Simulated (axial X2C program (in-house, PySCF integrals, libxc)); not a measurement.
Relativistic diatomic calculation for SbNb

SbNb, single determinant with M_S = 1 and |Λ| = 2. Level asked for: PBE0, spin-free X2C-1e, Sb dyall-cv3z, Nb dyall-cv3z (cores contracted) (axial X2C program (in-house, PySCF integrals, libxc)).

### What the run reported

| quantity | value |
| --- | --- |
| outcome | not converged in a step after the SCF shown |
| largest ⟨S²⟩ along the curve | 3.36 |
| hardware | 1 thread of Arm Neoverse V1, 24 GiB of memory available, shared host |
| wall time | 13 s |
| peak memory | 0.79 GiB |

### What went wrong

The SCF whose log is shown converged, but a later step did not. The run therefore gave no full result. ⟨S²⟩ reaches 3.36 where a pure state of this multiplicity has 2.00, so the determinant is spin-contaminated.

### Input file
```
{"zs": [51, 41], "q": 0, "bas": ["dyall-cv3z", "dyall-cv3z"], "levels": ["PBE0", "HF", "PBE50"], "cc": true, "r0": 2.87, "thr": -1.0, "nmax": 90, "npts": 10, "nst": 2, "ntry": 6}
```

The line is the task of a batch: nuclear charges, charge, bases, the levels to run, a first guess of the distance and further settings. This report covers PBE0 without spin-orbit coupling. The log is that of the reference distance 2.55 Å.

The run was one of a batch that the task file lists, launched with:
```bash
python <driver script> task.json out
```

### Log
```
spin-free X2C-1e  PBE0
basis functions 278  fitting functions 1352  grid points 5804
iter        total energy     max residual
   1     -10299.552434056     1.01e+00
   2     -10299.627951525     2.46e-03
   3     -10299.627968949     1.80e-03
   4     -10299.627971922     1.07e-03
   5     -10299.627972924     7.44e-04
   6     -10299.627973849     1.18e-04
   7     -10299.627973917     6.30e-05
   8     -10299.627973961     1.74e-05
   9     -10299.627973968     6.97e-06
converged
one-electron -15040.40543767  Coulomb 4598.30901125  exact exchange -71.77490796  xc functional -219.68195255  nuclear repulsion 433.92531295
```

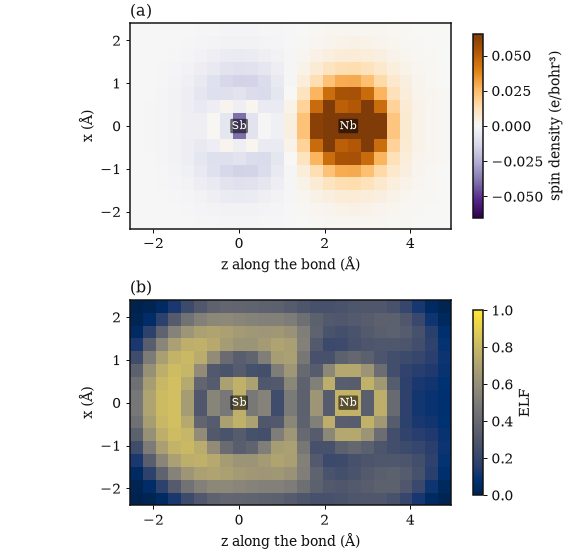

Fig. 1: (a) spin density; (b) electron localisation function, in a plane that holds the axis, at 2.55 Å, on points 0.3 Å apart (one half computed, the other mirrored); the structure near the nuclei is finer than these points.

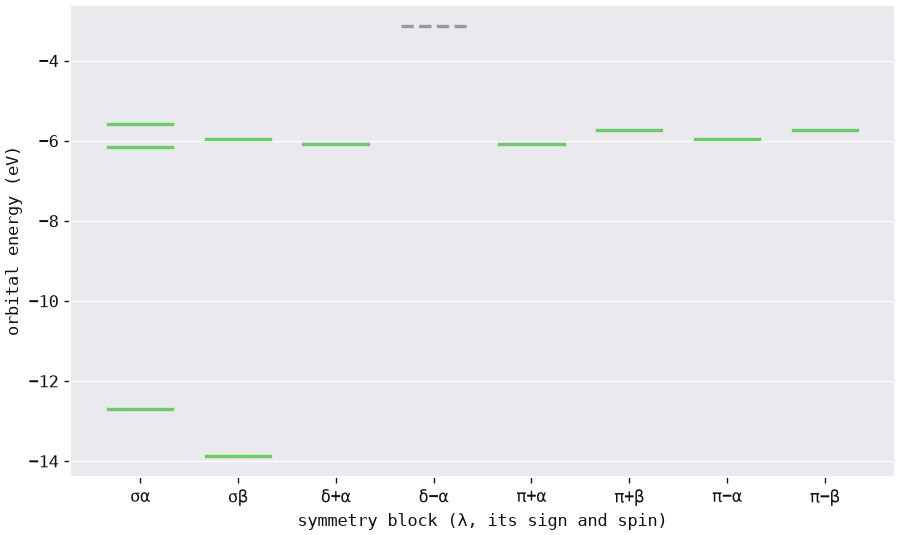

Fig. 2: Orbital energies near the frontier at 2.55 Å, filled (solid) and empty (dashed); a label such as π−α means λ = −1 and α spin. The highest filled orbital (σα; 56 % Nb s, 29 % Nb d) lies at −5.59 eV, the lowest empty one (δ−α; 99 % Nb d) at −3.14 eV.
